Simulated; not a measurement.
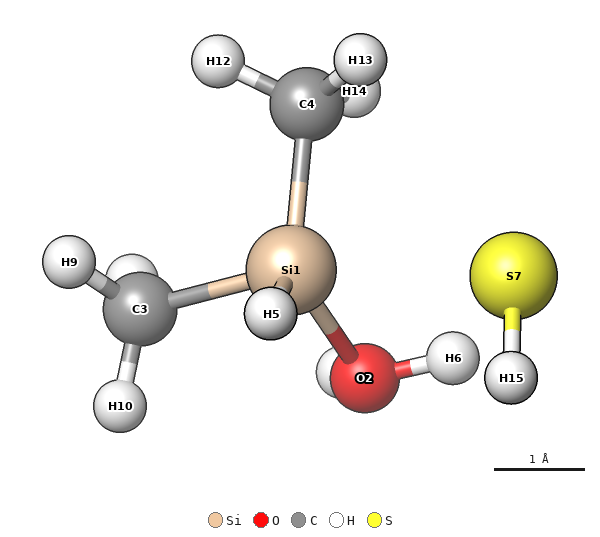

The structure as given in the input (ball-and-stick view, seen at a tilt; atoms are numbered from 1 in the order of the input).

# Molecular dynamics of C₂H₁₀OSSi (part 1 of 4)

- system: C₂H₁₀OSSi
- method: RKS PBE0-D4/def2-SVP

It belongs to a series of runs on one base structure; here: dynamics from the highest image of the converged band. Figures and captions count atoms from 1; the log counts them from 0 in places.

### The program's output
```
Engine: dft, aarch64-unknown-linux-gnu
Functional definition: PBE0
  parameter a = 0.25
  parameter kappa = 0.804
  parameter beta = 0.06672455060314922
  exchange = (1 - a)*pbe_x(kappa = kappa, mu = beta*pi^2/3) + a*exact_x
  correlation = pbe_c(beta = beta)
1362 factors; integrals over basis functions are off by at most 4.1e-4 eV
mean field evaluation 1: about -22967.2427 eV, gradient 6.4e1 eV
mean field evaluation 2: about -22964.3739 eV, gradient 7.2e1 eV
mean field evaluation 4: about -22976.4357 eV, gradient 2.8e0 eV
mean field evaluation 8: about -22976.4625 eV, gradient 1.2e-1 eV
mean field evaluation 16: about -22976.4626 eV, gradient 1.9e-5 eV
mean field -22976.46257020 eV, -844.3694254493 hartree, gradient 1.9e-5 eV, S^2 0.000000; 0 other end points of the search recorded, 0 dependent functions left out
the calculation of the forces begins
reference -22976.46259869 eV, -844.3694264961 hartree; 30, 30 occupied and 98, 98 virtual orbitals, 1362 factors
md step     0: t =     0.00 fs  T =   100.0 K  F+E_penalty+E_count = -22976.75915366 eV  E_kin = 0.168038 eV  conserved = -22976.59111566 eV  (26 SCF iters)
these checks for a lower state are left out or cut short: starts, cluster_reference, orbital_swaps, neighbouring_geometries, increment
1362 factors; integrals over basis functions are off by at most 4.1e-4 eV
mean field -22976.45673394 eV, -844.3692109706 hartree, gradient 8.2e-5 eV, S^2 0.000000; 0 other end points of the search recorded, 0 dependent functions left out
the calculation of the forces begins
reference -22976.45676243 eV, -844.3692120176 hartree; 30, 30 occupied and 98, 98 virtual orbitals, 1362 factors
md step     1: t =     0.50 fs  T =    96.6 K  F+E_penalty+E_count = -22976.75326992 eV  E_kin = 0.162281 eV  conserved = -22976.59098899 eV  (27 SCF iters)
[... from here on the SCF iterations and repeated set-up lines of each step are left out, up to the last step ...]
md step     2: t =     1.00 fs  T =    87.4 K  F+E_penalty+E_count = -22976.73753969 eV  E_kin = 0.146858 eV  conserved = -22976.59068125 eV  (27 SCF iters)
md step     3: t =     1.50 fs  T =    75.3 K  F+E_penalty+E_count = -22976.71675247 eV  E_kin = 0.126458 eV  conserved = -22976.59029431 eV  (27 SCF iters)
md step     4: t =     2.00 fs  T =    63.7 K  F+E_penalty+E_count = -22976.69696434 eV  E_kin = 0.107015 eV  conserved = -22976.58994955 eV  (24 SCF iters)
md step     5: t =     2.50 fs  T =    55.8 K  F+E_penalty+E_count = -22976.68358854 eV  E_kin = 0.093837 eV  conserved = -22976.58975183 eV  (24 SCF iters)
md step     6: t =     3.00 fs  T =    53.6 K  F+E_penalty+E_count = -22976.67975615 eV  E_kin = 0.090004 eV  conserved = -22976.58975259 eV  (24 SCF iters)
md step     7: t =     3.50 fs  T =    56.9 K  F+E_penalty+E_count = -22976.68547706 eV  E_kin = 0.095537 eV  conserved = -22976.58994048 eV  (24 SCF iters)
md step     8: t =     4.00 fs  T =    64.0 K  F+E_penalty+E_count = -22976.69781380 eV  E_kin = 0.107565 eV  conserved = -22976.59024856 eV  (24 SCF iters)
md step     9: t =     4.50 fs  T =    72.2 K  F+E_penalty+E_count = -22976.71192453 eV  E_kin = 0.121342 eV  conserved = -22976.59058256 eV  (27 SCF iters)
md step    10: t =     5.00 fs  T =    78.4 K  F+E_penalty+E_count = -22976.72255480 eV  E_kin = 0.131706 eV  conserved = -22976.59084886 eV  (27 SCF iters)
md step    11: t =     5.50 fs  T =    80.1 K  F+E_penalty+E_count = -22976.72554125 eV  E_kin = 0.134570 eV  conserved = -22976.59097157 eV  (26 SCF iters)
md step    12: t =     6.00 fs  T =    76.2 K  F+E_penalty+E_count = -22976.71901624 eV  E_kin = 0.128107 eV  conserved = -22976.59090927 eV  (26 SCF iters)
md step    13: t =     6.50 fs  T =    67.5 K  F+E_penalty+E_count = -22976.70406155 eV  E_kin = 0.113395 eV  conserved = -22976.59066640 eV  (26 SCF iters)
md step    14: t =     7.00 fs  T =    56.1 K  F+E_penalty+E_count = -22976.68458709 eV  E_kin = 0.094279 eV  conserved = -22976.59030832 eV  (26 SCF iters)
md step    15: t =     7.50 fs  T =    45.4 K  F+E_penalty+E_count = -22976.66625908 eV  E_kin = 0.076304 eV  conserved = -22976.58995478 eV  (24 SCF iters)
md step    16: t =     8.00 fs  T =    38.6 K  F+E_penalty+E_count = -22976.65461568 eV  E_kin = 0.064875 eV  conserved = -22976.58974081 eV  (24 SCF iters)
md step    17: t =     8.50 fs  T =    37.6 K  F+E_penalty+E_count = -22976.65298422 eV  E_kin = 0.063228 eV  conserved = -22976.58975587 eV  (24 SCF iters)
md step    18: t =     9.00 fs  T =    42.3 K  F+E_penalty+E_count = -22976.66112290 eV  E_kin = 0.071127 eV  conserved = -22976.58999571 eV  (24 SCF iters)
md step    19: t =     9.50 fs  T =    50.5 K  F+E_penalty+E_count = -22976.67529473 eV  E_kin = 0.084932 eV  conserved = -22976.59036230 eV  (24 SCF iters)
md step    20: t =    10.00 fs  T =    59.0 K  F+E_penalty+E_count = -22976.68977155 eV  E_kin = 0.099060 eV  conserved = -22976.59071195 eV  (27 SCF iters)
md step    21: t =    10.50 fs  T =    64.4 K  F+E_penalty+E_count = -22976.69905213 eV  E_kin = 0.108133 eV  conserved = -22976.59091866 eV  (26 SCF iters)
md step    22: t =    11.00 fs  T =    64.8 K  F+E_penalty+E_count = -22976.69983071 eV  E_kin = 0.108912 eV  conserved = -22976.59091912 eV  (25 SCF iters)
md step    23: t =    11.50 fs  T =    60.3 K  F+E_penalty+E_count = -22976.69200639 eV  E_kin = 0.101279 eV  conserved = -22976.59072741 eV  (27 SCF iters)
md step    24: t =    12.00 fs  T =    52.4 K  F+E_penalty+E_count = -22976.67848763 eV  E_kin = 0.088065 eV  conserved = -22976.59042242 eV  (27 SCF iters)
md step    25: t =    12.50 fs  T =    44.0 K  F+E_penalty+E_count = -22976.66397538 eV  E_kin = 0.073859 eV  conserved = -22976.59011676 eV  (24 SCF iters)
md step    26: t =    13.00 fs  T =    37.7 K  F+E_penalty+E_count = -22976.65321810 eV  E_kin = 0.063305 eV  conserved = -22976.58991335 eV  (24 SCF iters)
md step    27: t =    13.50 fs  T =    35.4 K  F+E_penalty+E_count = -22976.64939993 eV  E_kin = 0.059531 eV  conserved = -22976.58986916 eV  (24 SCF iters)
md step    28: t =    14.00 fs  T =    37.6 K  F+E_penalty+E_count = -22976.65323334 eV  E_kin = 0.063253 eV  conserved = -22976.58998040 eV  (24 SCF iters)
md step    29: t =    14.50 fs  T =    43.3 K  F+E_penalty+E_count = -22976.66298881 eV  E_kin = 0.072793 eV  conserved = -22976.59019575 eV  (24 SCF iters)
md step    30: t =    15.00 fs  T =    50.5 K  F+E_penalty+E_count = -22976.67527397 eV  E_kin = 0.084829 eV  conserved = -22976.59044459 eV  (23 SCF iters)
md step    31: t =    15.50 fs  T =    56.8 K  F+E_penalty+E_count = -22976.68614609 eV  E_kin = 0.095486 eV  conserved = -22976.59065991 eV  (24 SCF iters)
md step    32: t =    16.00 fs  T =    60.3 K  F+E_penalty+E_count = -22976.69219759 eV  E_kin = 0.101409 eV  conserved = -22976.59078815 eV  (24 SCF iters)
md step    33: t =    16.50 fs  T =    59.9 K  F+E_penalty+E_count = -22976.69143369 eV  E_kin = 0.100641 eV  conserved = -22976.59079249 eV  (27 SCF iters)
md step    34: t =    17.00 fs  T =    55.5 K  F+E_penalty+E_count = -22976.68385809 eV  E_kin = 0.093198 eV  conserved = -22976.59066046 eV  (27 SCF iters)
md step    35: t =    17.50 fs  T =    48.3 K  F+E_penalty+E_count = -22976.67163813 eV  E_kin = 0.081219 eV  conserved = -22976.59041870 eV  (24 SCF iters)
md step    36: t =    18.00 fs  T =    40.8 K  F+E_penalty+E_count = -22976.65864841 eV  E_kin = 0.068510 eV  conserved = -22976.59013812 eV  (24 SCF iters)
md step    37: t =    18.50 fs  T =    35.3 K  F+E_penalty+E_count = -22976.64931297 eV  E_kin = 0.059390 eV  conserved = -22976.58992346 eV  (24 SCF iters)
md step    38: t =    19.00 fs  T =    34.0 K  F+E_penalty+E_count = -22976.64698307 eV  E_kin = 0.057114 eV  conserved = -22976.58986868 eV  (23 SCF iters)
md step    39: t =    19.50 fs  T =    37.2 K  F+E_penalty+E_count = -22976.65250661 eV  E_kin = 0.062499 eV  conserved = -22976.59000778 eV  (24 SCF iters)
md step    40: t =    20.00 fs  T =    43.7 K  F+E_penalty+E_count = -22976.66372832 eV  E_kin = 0.073439 eV  conserved = -22976.59028972 eV  (24 SCF iters)
md step    41: t =    20.50 fs  T =    51.0 K  F+E_penalty+E_count = -22976.67627453 eV  E_kin = 0.085673 eV  conserved = -22976.59060134 eV  (23 SCF iters)
md step    42: t =    21.00 fs  T =    56.2 K  F+E_penalty+E_count = -22976.68529606 eV  E_kin = 0.094477 eV  conserved = -22976.59081921 eV  (23 SCF iters)
md step    43: t =    21.50 fs  T =    57.4 K  F+E_penalty+E_count = -22976.68737317 eV  E_kin = 0.096511 eV  conserved = -22976.59086253 eV  (28 SCF iters)
md step    44: t =    22.00 fs  T =    54.2 K  F+E_penalty+E_count = -22976.68177096 eV  E_kin = 0.091047 eV  conserved = -22976.59072396 eV  (27 SCF iters)
md step    45: t =    22.50 fs  T =    47.7 K  F+E_penalty+E_count = -22976.67058362 eV  E_kin = 0.080119 eV  conserved = -22976.59046472 eV  (24 SCF iters)
md step    46: t =    23.00 fs  T =    40.2 K  F+E_penalty+E_count = -22976.65779667 eV  E_kin = 0.067609 eV  conserved = -22976.59018794 eV  (24 SCF iters)
md step    47: t =    23.50 fs  T =    34.3 K  F+E_penalty+E_count = -22976.64769428 eV  E_kin = 0.057699 eV  conserved = -22976.58999495 eV  (23 SCF iters)
md step    48: t =    24.00 fs  T =    31.7 K  F+E_penalty+E_count = -22976.64328526 eV  E_kin = 0.053341 eV  conserved = -22976.58994431 eV  (23 SCF iters)
md step    49: t =    24.50 fs  T =    32.9 K  F+E_penalty+E_count = -22976.64537641 eV  E_kin = 0.055342 eV  conserved = -22976.59003448 eV  (24 SCF iters)
md step    50: t =    25.00 fs  T =    37.1 K  F+E_penalty+E_count = -22976.65256788 eV  E_kin = 0.062351 eV  conserved = -22976.59021647 eV  (24 SCF iters)
md step    51: t =    25.50 fs  T =    42.6 K  F+E_penalty+E_count = -22976.66198768 eV  E_kin = 0.071563 eV  conserved = -22976.59042483 eV  (23 SCF iters)
md step    52: t =    26.00 fs  T =    47.4 K  F+E_penalty+E_count = -22976.67031499 eV  E_kin = 0.079712 eV  conserved = -22976.59060283 eV  (23 SCF iters)
md step    53: t =    26.50 fs  T =    50.0 K  F+E_penalty+E_count = -22976.67470492 eV  E_kin = 0.083995 eV  conserved = -22976.59071028 eV  (23 SCF iters)
md step    54: t =    27.00 fs  T =    49.2 K  F+E_penalty+E_count = -22976.67346265 eV  E_kin = 0.082741 eV  conserved = -22976.59072137 eV  (24 SCF iters)
md step    55: t =    27.50 fs  T =    45.1 K  F+E_penalty+E_count = -22976.66647362 eV  E_kin = 0.075850 eV  conserved = -22976.59062353 eV  (25 SCF iters)
md step    56: t =    28.00 fs  T =    38.7 K  F+E_penalty+E_count = -22976.65538153 eV  E_kin = 0.064955 eV  conserved = -22976.59042691 eV  (24 SCF iters)
md step    57: t =    28.50 fs  T =    31.7 K  F+E_penalty+E_count = -22976.64338035 eV  E_kin = 0.053203 eV  conserved = -22976.59017715 eV  (24 SCF iters)
md step    58: t =    29.00 fs  T =    26.5 K  F+E_penalty+E_count = -22976.63444916 eV  E_kin = 0.044492 eV  conserved = -22976.58995711 eV  (24 SCF iters)
md step    59: t =    29.50 fs  T =    25.1 K  F+E_penalty+E_count = -22976.63203941 eV  E_kin = 0.042177 eV  conserved = -22976.58986239 eV  (24 SCF iters)
md step    60: t =    30.00 fs  T =    28.4 K  F+E_penalty+E_count = -22976.63760577 eV  E_kin = 0.047650 eV  conserved = -22976.58995565 eV  (23 SCF iters)
md step    61: t =    30.50 fs  T =    35.4 K  F+E_penalty+E_count = -22976.64967900 eV  E_kin = 0.059456 eV  conserved = -22976.59022317 eV  (23 SCF iters)
md step    62: t =    31.00 fs  T =    43.8 K  F+E_penalty+E_count = -22976.66410703 eV  E_kin = 0.073538 eV  conserved = -22976.59056903 eV  (23 SCF iters)
md step    63: t =    31.50 fs  T =    50.4 K  F+E_penalty+E_count = -22976.67554513 eV  E_kin = 0.084692 eV  conserved = -22976.59085353 eV  (24 SCF iters)
md step    64: t =    32.00 fs  T =    52.8 K  F+E_penalty+E_count = -22976.67960262 eV  E_kin = 0.088645 eV  conserved = -22976.59095773 eV  (26 SCF iters)
md step    65: t =    32.50 fs  T =    49.9 K  F+E_penalty+E_count = -22976.67467570 eV  E_kin = 0.083841 eV  conserved = -22976.59083487 eV  (27 SCF iters)
md step    66: t =    33.00 fs  T =    42.9 K  F+E_penalty+E_count = -22976.66264777 eV  E_kin = 0.072112 eV  conserved = -22976.59053532 eV  (23 SCF iters)
md step    67: t =    33.50 fs  T =    34.5 K  F+E_penalty+E_count = -22976.64812965 eV  E_kin = 0.057949 eV  conserved = -22976.59018100 eV  (27 SCF iters)
md step    68: t =    34.00 fs  T =    27.8 K  F+E_penalty+E_count = -22976.63658993 eV  E_kin = 0.046679 eV  conserved = -22976.58991104 eV  (24 SCF iters)
md step    69: t =    34.50 fs  T =    25.2 K  F+E_penalty+E_count = -22976.63221763 eV  E_kin = 0.042399 eV  conserved = -22976.58981850 eV  (23 SCF iters)
md step    70: t =    35.00 fs  T =    27.7 K  F+E_penalty+E_count = -22976.63647482 eV  E_kin = 0.046561 eV  conserved = -22976.58991430 eV  (24 SCF iters)
md step    71: t =    35.50 fs  T =    34.4 K  F+E_penalty+E_count = -22976.64788694 eV  E_kin = 0.057749 eV  conserved = -22976.59013841 eV  (24 SCF iters)
md step    72: t =    36.00 fs  T =    43.2 K  F+E_penalty+E_count = -22976.66292943 eV  E_kin = 0.072527 eV  conserved = -22976.59040222 eV  (23 SCF iters)
md step    73: t =    36.50 fs  T =    51.6 K  F+E_penalty+E_count = -22976.67739139 eV  E_kin = 0.086762 eV  conserved = -22976.59062951 eV  (23 SCF iters)
md step    74: t =    37.00 fs  T =    57.6 K  F+E_penalty+E_count = -22976.68759793 eV  E_kin = 0.096826 eV  conserved = -22976.59077229 eV  (24 SCF iters)
md step    75: t =    37.50 fs  T =    59.8 K  F+E_penalty+E_count = -22976.69121359 eV  E_kin = 0.100405 eV  conserved = -22976.59080887 eV  (27 SCF iters)
md step    76: t =    38.00 fs  T =    57.7 K  F+E_penalty+E_count = -22976.68764635 eV  E_kin = 0.096915 eV  conserved = -22976.59073099 eV  (26 SCF iters)
md step    77: t =    38.50 fs  T =    52.1 K  F+E_penalty+E_count = -22976.67817289 eV  E_kin = 0.087626 eV  conserved = -22976.59054731 eV  (24 SCF iters)
md step    78: t =    39.00 fs  T =    44.9 K  F+E_penalty+E_count = -22976.66576707 eV  E_kin = 0.075475 eV  conserved = -22976.59029222 eV  (24 SCF iters)
md step    79: t =    39.50 fs  T =    38.4 K  F+E_penalty+E_count = -22976.65450756 eV  E_kin = 0.064474 eV  conserved = -22976.59003322 eV  (24 SCF iters)
md step    80: t =    40.00 fs  T =    34.9 K  F+E_penalty+E_count = -22976.64848189 eV  E_kin = 0.058621 eV  conserved = -22976.58986113 eV  (23 SCF iters)
md step    81: t =    40.50 fs  T =    36.0 K  F+E_penalty+E_count = -22976.65036887 eV  E_kin = 0.060513 eV  conserved = -22976.58985578 eV  (24 SCF iters)
md step    82: t =    41.00 fs  T =    41.8 K  F+E_penalty+E_count = -22976.66022715 eV  E_kin = 0.070185 eV  conserved = -22976.59004250 eV  (24 SCF iters)
md step    83: t =    41.50 fs  T =    50.5 K  F+E_penalty+E_count = -22976.67514338 eV  E_kin = 0.084777 eV  conserved = -22976.59036592 eV  (23 SCF iters)
md step    84: t =    42.00 fs  T =    59.2 K  F+E_penalty+E_count = -22976.69011027 eV  E_kin = 0.099406 eV  conserved = -22976.59070469 eV  (24 SCF iters)
md step    85: t =    42.50 fs  T =    64.9 K  F+E_penalty+E_count = -22976.69990000 eV  E_kin = 0.108977 eV  conserved = -22976.59092254 eV  (27 SCF iters)
md step    86: t =    43.00 fs  T =    65.6 K  F+E_penalty+E_count = -22976.70115352 eV  E_kin = 0.110223 eV  conserved = -22976.59093048 eV  (26 SCF iters)
md step    87: t =    43.50 fs  T =    61.3 K  F+E_penalty+E_count = -22976.69374555 eV  E_kin = 0.103018 eV  conserved = -22976.59072759 eV  (27 SCF iters)
md step    88: t =    44.00 fs  T =    53.8 K  F+E_penalty+E_count = -22976.68079630 eV  E_kin = 0.090394 eV  conserved = -22976.59040261 eV  (27 SCF iters)
md step    89: t =    44.50 fs  T =    46.0 K  F+E_penalty+E_count = -22976.66731547 eV  E_kin = 0.077224 eV  conserved = -22976.59009114 eV  (24 SCF iters)
md step    90: t =    45.00 fs  T =    40.6 K  F+E_penalty+E_count = -22976.65812725 eV  E_kin = 0.068217 eV  conserved = -22976.58990979 eV  (27 SCF iters)
md step    91: t =    45.50 fs  T =    39.4 K  F+E_penalty+E_count = -22976.65607244 eV  E_kin = 0.066168 eV  conserved = -22976.58990480 eV  (23 SCF iters)
md step    92: t =    46.00 fs  T =    42.4 K  F+E_penalty+E_count = -22976.66126633 eV  E_kin = 0.071222 eV  conserved = -22976.59004473 eV  (23 SCF iters)
md step    93: t =    46.50 fs  T =    48.4 K  F+E_penalty+E_count = -22976.67153183 eV  E_kin = 0.081276 eV  conserved = -22976.59025600 eV  (24 SCF iters)
md step    94: t =    47.00 fs  T =    55.4 K  F+E_penalty+E_count = -22976.68351128 eV  E_kin = 0.093046 eV  conserved = -22976.59046570 eV  (24 SCF iters)
md step    95: t =    47.50 fs  T =    61.4 K  F+E_penalty+E_count = -22976.69381982 eV  E_kin = 0.103195 eV  conserved = -22976.59062474 eV  (24 SCF iters)
md step    96: t =    48.00 fs  T =    65.0 K  F+E_penalty+E_count = -22976.69987161 eV  E_kin = 0.109167 eV  conserved = -22976.59070485 eV  (27 SCF iters)
md step    97: t =    48.50 fs  T =    65.3 K  F+E_penalty+E_count = -22976.70035966 eV  E_kin = 0.109667 eV  conserved = -22976.59069276 eV  (27 SCF iters)
md step    98: t =    49.00 fs  T =    62.4 K  F+E_penalty+E_count = -22976.69548724 eV  E_kin = 0.104901 eV  conserved = -22976.59058638 eV  (27 SCF iters)
md step    99: t =    49.50 fs  T =    57.5 K  F+E_penalty+E_count = -22976.68698883 eV  E_kin = 0.096588 eV  conserved = -22976.59040083 eV  (25 SCF iters)
md step   100: t =    50.00 fs  T =    52.2 K  F+E_penalty+E_count = -22976.67784405 eV  E_kin = 0.087664 eV  conserved = -22976.59017969 eV  (24 SCF iters)
md step   101: t =    50.50 fs  T =    48.5 K  F+E_penalty+E_count = -22976.67155260 eV  E_kin = 0.081558 eV  conserved = -22976.58999448 eV  (24 SCF iters)
md step   102: t =    51.00 fs  T =    48.3 K  F+E_penalty+E_count = -22976.67100356 eV  E_kin = 0.081079 eV  conserved = -22976.58992416 eV  (24 SCF iters)
md step   103: t =    51.50 fs  T =    51.9 K  F+E_penalty+E_count = -22976.67726824 eV  E_kin = 0.087250 eV  conserved = -22976.59001789 eV  (25 SCF iters)
md step   104: t =    52.00 fs  T =    58.7 K  F+E_penalty+E_count = -22976.68888163 eV  E_kin = 0.098622 eV  conserved = -22976.59025975 eV  (25 SCF iters)
md step   105: t =    52.50 fs  T =    66.4 K  F+E_penalty+E_count = -22976.70211897 eV  E_kin = 0.111556 eV  conserved = -22976.59056256 eV  (25 SCF iters)
md step   106: t =    53.00 fs  T =    72.3 K  F+E_penalty+E_count = -22976.71234490 eV  E_kin = 0.121542 eV  conserved = -22976.59080259 eV  (26 SCF iters)
md step   107: t =    53.50 fs  T =    74.4 K  F+E_penalty+E_count = -22976.71592359 eV  E_kin = 0.125050 eV  conserved = -22976.59087355 eV  (27 SCF iters)
md step   108: t =    54.00 fs  T =    72.1 K  F+E_penalty+E_count = -22976.71182006 eV  E_kin = 0.121076 eV  conserved = -22976.59074387 eV  (26 SCF iters)
md step   109: t =    54.50 fs  T =    66.4 K  F+E_penalty+E_count = -22976.70206296 eV  E_kin = 0.111586 eV  conserved = -22976.59047669 eV  (27 SCF iters)
md step   110: t =    55.00 fs  T =    59.9 K  F+E_penalty+E_count = -22976.69077472 eV  E_kin = 0.100575 eV  conserved = -22976.59019960 eV  (27 SCF iters)
md step   111: t =    55.50 fs  T =    54.9 K  F+E_penalty+E_count = -22976.68223506 eV  E_kin = 0.092201 eV  conserved = -22976.59003454 eV  (24 SCF iters)
md step   112: t =    56.00 fs  T =    53.0 K  F+E_penalty+E_count = -22976.67902327 eV  E_kin = 0.088991 eV  conserved = -22976.59003271 eV  (27 SCF iters)
md step   113: t =    56.50 fs  T =    54.2 K  F+E_penalty+E_count = -22976.68121596 eV  E_kin = 0.091058 eV  conserved = -22976.59015781 eV  (24 SCF iters)
```

Time and hardware: the PBE0-D4/def2-SVP dynamics run behind this (15 atoms in its input) took 12 min of wall time on 4 threads of Arm Neoverse N1, with a peak memory of 0.33 GiB. The command was `dft run input.yaml --threads 4 --pin off --max-ram 5120MiB --backend cpu --events-out ev --progress --plain --runs-dir out`. The host was shared, so the time is rough. The program was a development build.
